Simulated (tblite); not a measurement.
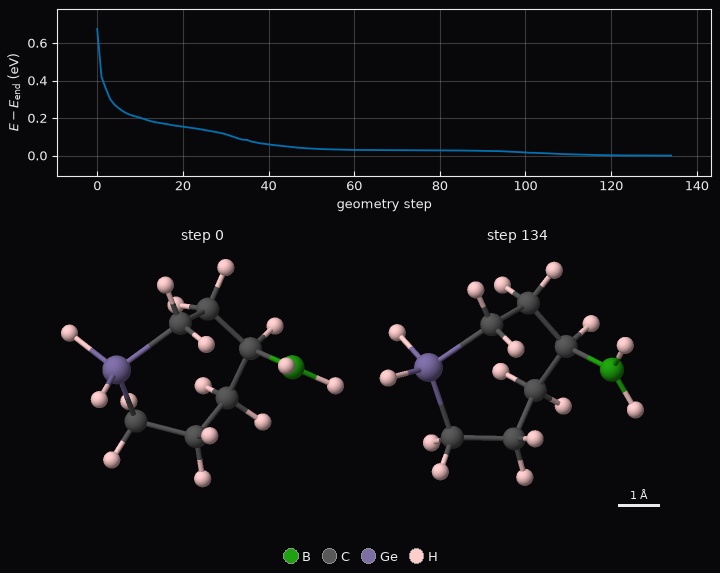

First and last geometry of a relaxation of C$_{6}$H$_{15}$BGe, with the history of the run. Style: ball-and-stick. Shown at a tilt.

The calculation used tblite, GFN2-xTB geometry optimisation, gas phase. 

> What do the curves and the structures tell?

It converged. After 134 geometry steps the energy has fallen by 0.675 eV. The largest move after the best rigid fit is that of an H atom, 1.09 Å. By element the largest moves are H 1.09 Å, C 0.47 Å, Ge 0.33 Å, B 0.15 Å. Some distances before and after: C–Ge 1.935 → 1.986 Å, Ge–H 1.556 → 1.511 Å, C–C 1.492 → 1.537 Å, C–H 1.131 → 1.092 Å. Bond angles that change, for instance: C–B–H 127.4° → 120.6°, C–C–C 106.8° → 113.1°, H–Ge–H 110.7° → 104.7°. Among other motions, torsion angles change about C–Ge by about 45°, B–C by about 40°, C–C by about 35°. The run took 1.9 s on 1 thread of Arm Neoverse N1 (shared host).

```
step  E − E(0), eV
   0        0.0000
   1       -0.2546
   2       -0.3169
   3       -0.3727
   4       -0.4026
   5       -0.4219
   6       -0.4381
   7       -0.4509
   8       -0.4598
   9       -0.4663
  10       -0.4727
  17       -0.5103
  23       -0.5302
  30       -0.5608
  36       -0.6000
  43       -0.6227
  49       -0.6360
  56       -0.6423
  62       -0.6449
  69       -0.6456
  75       -0.6460
  82       -0.6467
  88       -0.6486
  95       -0.6521
 101       -0.6597
 108       -0.6658
 114       -0.6706
 121       -0.6731
 127       -0.6742
 134       -0.6746
```
